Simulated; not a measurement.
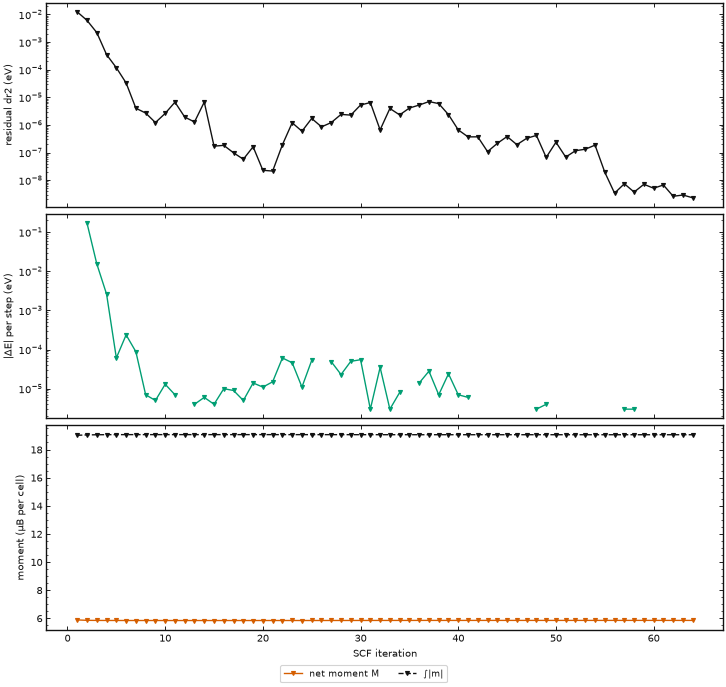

The plot shows the SCF iterations of a calculation: density residual dr2, step-to-step change of the Harris–Foulkes energy, magnetic moments. The run starts from the density of an earlier run. Energy differences below 3 × 10⁻⁶ eV aren't drawn. dr2 is the charge part; the magnetisation has a residual of its own.

The run: Tb3Hf (Pm-3m, 4 atoms in the cell), by DFT, PAW plane waves, PBE+U; cutoff 420 eV, 5×5×5 k-mesh, Gaussian smearing of 0.0138 eV, collinear spins.

> How did this run end?

It did not finish: the time limit cut it off after 64 iterations. The residual comes down slowly and unevenly, and has reached only 2.3 × 10⁻⁹ when the run stops. The program keeps the magnetisation out of the quasi-Newton mixer until iteration 8 and then restarts the mixer with it.

> What is the residual at the start and at the end?

It starts near 0.01 and ends near 2 × 10⁻⁹ eV.

> How do the moments develop?

The net moment goes from 5.9 to 5.8 μB per cell, though in an unconverged run this needn't be final.

Timing: the run behind this (4 atoms in its input) was stopped at its time limit after 16 min of wall time on one thread (processor not recorded). The program was a development build.
